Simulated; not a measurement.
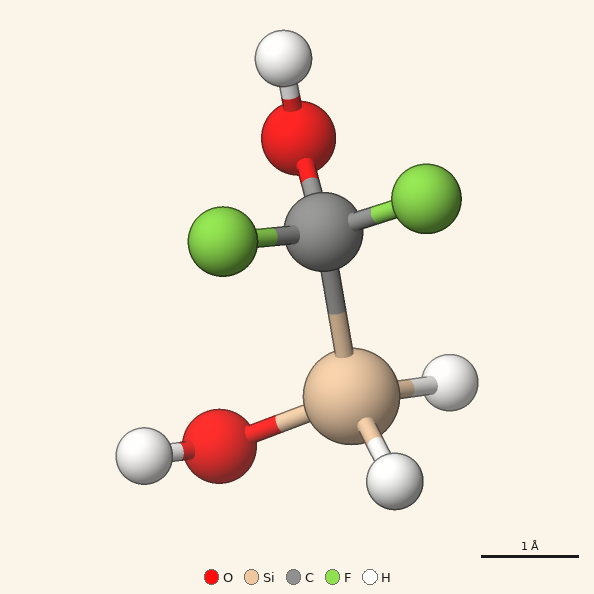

The structure as it stands in the input.

Input:

```yaml
crystal:
  periodic: [false, false, false]
  atoms:
    - {symbol: O, position_ang: [-1.059272, -1.747070, 0.380529]}
    - {symbol: Si, position_ang: [-0.168313, -0.512699, 0.981681]}
    - {symbol: C, position_ang: [0.346286, 0.685019, -0.437811]}
    - {symbol: O, position_ang: [1.188605, 0.112195, -1.321978]}
    - {symbol: F, position_ang: [-0.783616, 1.129912, -1.091852]}
    - {symbol: F, position_ang: [0.905804, 1.825435, 0.076992]}
    - {symbol: H, position_ang: [-1.865829, -1.533334, -0.091323]}
    - {symbol: H, position_ang: [1.044865, -1.096125, 1.587644]}
    - {symbol: H, position_ang: [-0.921557, 0.334958, 1.938428]}
    - {symbol: H, position_ang: [1.396328, 0.750509, -2.019209]}
basis:
  gaussian: {orbitals: def2-SVP}
hamiltonian: {xc: {name: PBE}}
md: {timestep: 1 fs, n_steps: 50, ensemble: nve, temperature: 300, initial_velocities: maxwell_boltzmann, seed: 420}
```

Command:

```sh
dft run in.yaml --threads 4 --pin off --events-out ev --progress --plain --max-ram 10444MiB
```

Output (its end):

```
mean field -18482.94048599 eV, -679.2355346730 hartree, gradient 1.6e-5 eV, S^2 0.000000; 1 other end points of the search recorded, 0 dependent functions left out
the calculation of the forces begins
reference -18482.94051686 eV, -679.2355358076 hartree; 29, 29 occupied and 79, 79 virtual orbitals, 1168 factors
md step    50: t =    50.00 fs  T =   160.9 K  F+E_penalty+E_count = -18482.94048599 eV  E_kin = 0.166370 eV  conserved = -18482.77411636 eV  (28 SCF iters)
Total energy: -18482.94051686 eV, -679.2355358076 hartree
Atom 0 at    -1.117631    -1.715017     0.381802 Å, force     0.208446    -1.214077     0.118861 eV/Å
Atom 1 at    -0.137205    -0.546086     0.977421 Å, force    -1.087730     1.118694     0.917852 eV/Å
Atom 2 at     0.358184     0.685248    -0.405632 Å, force     0.131272     0.516143    -0.791991 eV/Å
Atom 3 at     1.228866     0.100582    -1.279635 Å, force    -0.201106     0.638959    -0.706182 eV/Å
Atom 4 at    -0.803621     1.122380    -1.075739 Å, force     0.029833    -0.558848     0.034253 eV/Å
Atom 5 at     0.887401     1.874415     0.022251 Å, force     0.303106     0.205952     0.601937 eV/Å
Atom 6 at    -1.752639    -1.492054    -0.286852 Å, force    -0.880696     0.342049    -0.814316 eV/Å
Atom 7 at     1.005716    -1.299058     1.472794 Å, force     0.703081    -0.039185     0.463223 eV/Å
Atom 8 at    -0.981557     0.284675     1.999911 Å, force     0.827570    -0.316741    -0.410812 eV/Å
Atom 9 at     1.384917     0.784343    -1.999276 Å, force    -0.033775    -0.692945     0.587175 eV/Å
Dipole moment:     0.007414     0.040268    -0.251549 e Å
```

The run converged.

The run behind this (10 atoms in its input) needed 45 s of wall time on 4 threads of Arm Neoverse V2. The host was shared with other jobs. The program was a development build.
